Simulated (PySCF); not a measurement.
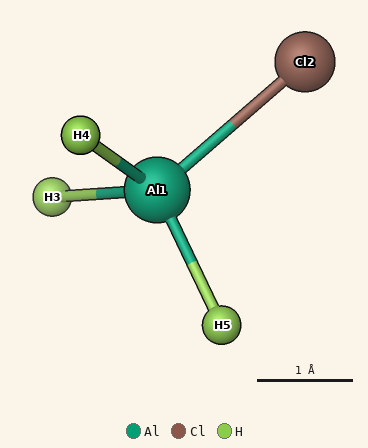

**Figure 1.** The structure (ball-and-stick view, seen at an oblique angle; atoms are numbered from 1 in the order of the input). Sticks mark near contacts.

## Single-point calculation, with input and output: AlH₃Cl (charge −1)

- system: AlH₃Cl, charge −1, SMILES [AlH3-][Cl]
- method: NEVPT2/STO-3G, RHF (PySCF 2.14.0)

A bond length was changed on purpose from its optimised value.

**The program's output**
```
converged SCF energy = -695.262479770188
E(UMP2) = -695.311664567854  E_corr = -0.0491847976660147
E(SCS-UMP2) = -695.318062619279  E_corr = -0.0555828490906423
natural occupations [2.     2.     2.     2.     2.     2.     1.9999 1.9998 1.9997 1.9996
 1.9994 1.9994 1.9993 1.9958 1.9897 1.9875 1.9806 0.023  0.0115 0.0098
 0.0051]
CASSCF energy = -695.284035076035
CASCI E = -695.284035076035  E(CI) = -0.754935712343240  S^2 = 0.0000000
Sr    (-1)',   E = -0.00000000000000
Si    (+1)',   E = -0.00000000000968
Sijrs (0)  ,   E = -0.02629359517276
Sijr  (+1) ,   E = -0.00528874086325
Srsi  (-1) ,   E = -0.00091891209296
Srs   (-2) ,   E = -0.00007581729741
Sij   (+2) ,   E = -0.00059781602822
Sir   (0)' ,   E = -0.00147287750883
Nevpt2 Energy = -0.034647758973115
E = -695.3186828350 Eh
```

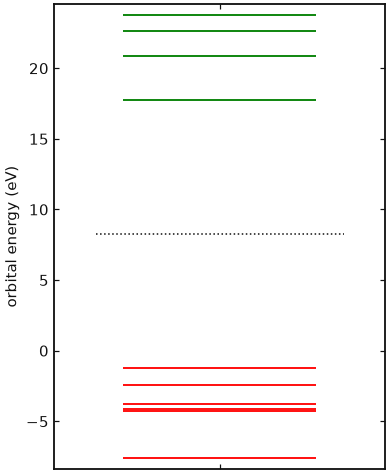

**Figure 2.** Orbital energies near the frontier (SCF reference); the dotted line parts filled from empty levels, and levels within 0.02 eV of each other stand side by side. Highest filled −1.23 eV, lowest empty 17.77 eV, 19.00 eV apart.

This output came from the following input.

**The input (run.py)**
```python
import numpy
from pyscf import gto, scf, mp, mcscf, mrpt

system = gto.M(
    atom='''
Al   0.085778  -0.296180   0.041819
Cl  -1.586102  -0.297850   1.308569
H    0.226090   1.478490  -0.704190
H   -0.183572  -1.402150  -1.093981
H    1.364278  -0.665280   0.945049
''',
    max_memory=1860,
    verbose=3,
    charge=-1,
    basis='sto-3g',
)

mf = system.RHF()
mf.conv_tol = 1e-10
mf.kernel()
if not mf.converged:
    mf = mf.newton().run(mf.mo_coeff, mf.mo_occ)

pt = mp.MP2(scf.addons.convert_to_uhf(mf)).run()
noons, natorbs = mcscf.addons.make_natural_orbitals(pt)
print('natural occupations', numpy.round(noons[:40], 4))
cas = mcscf.CASSCF(mf, 2, 2)
cas.fix_spin_(ss=0.0)
cas.natorb = True
cas.kernel(natorbs)
e_pt2 = mrpt.NEVPT(cas).kernel()
etot = cas.e_tot + e_pt2
print('E = %.10f Eh' % etot)
```

Run as:
```bash
OMP_NUM_THREADS=1 python run.py
```

**Summary**

```csv
quantity,value
outcome,converged
total energy,−695.318683 hartree
SCF energy,−695.262480 hartree
correlation energy,−0.056203 hartree
basis functions,21
HOMO of the SCF reference,−1.23 eV
LUMO of the SCF reference,17.77 eV
hardware,"1 thread of Arm Neoverse V1, 24 GiB of memory available, shared host"
wall time,1.1 s
peak memory,0.12 GiB
```

**Remarks**

The record of the run, not the program, notes: dipole of an ion depends on the origin.
